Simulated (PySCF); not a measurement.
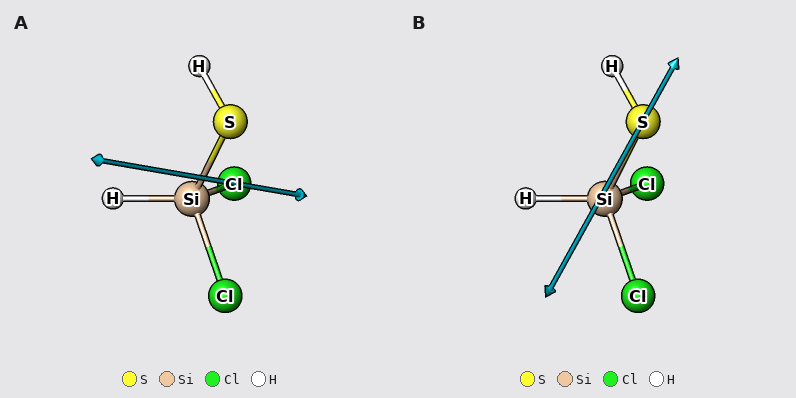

The double arrows show the directions of two transition dipoles from the ground state (lengths mean nothing). Computed geometry: PBE0-D3(BJ)/def2-SVP optimisation. No frequency run is at hand to confirm it as a minimum. Level of theory: TDDFT ωB97X-D/def2-SVPD, vertical, IEF-PCM chloroform (non-equilibrium linear response), core orbitals frozen in the response (PySCF 2.14.0).

One belongs to singlet state 2 and one to singlet state 4. Which is which?

Answer. A: state 2, 6.93 eV (179 nm), oscillator strength 0.043, of mixed character, with the largest part HOMO → LUMO+1 (weight 0.32).
B: state 4, 7.47 eV (166 nm), oscillator strength 0.043, mainly HOMO → LUMO+3 (weight 0.60).

The TDDFT wB97X-D/def2-SVPD run behind this (6 atoms in its input) took 7.3 s of wall time on one thread of Arm Neoverse V1, with a peak memory of 0.55 GiB. The host was shared with other jobs.
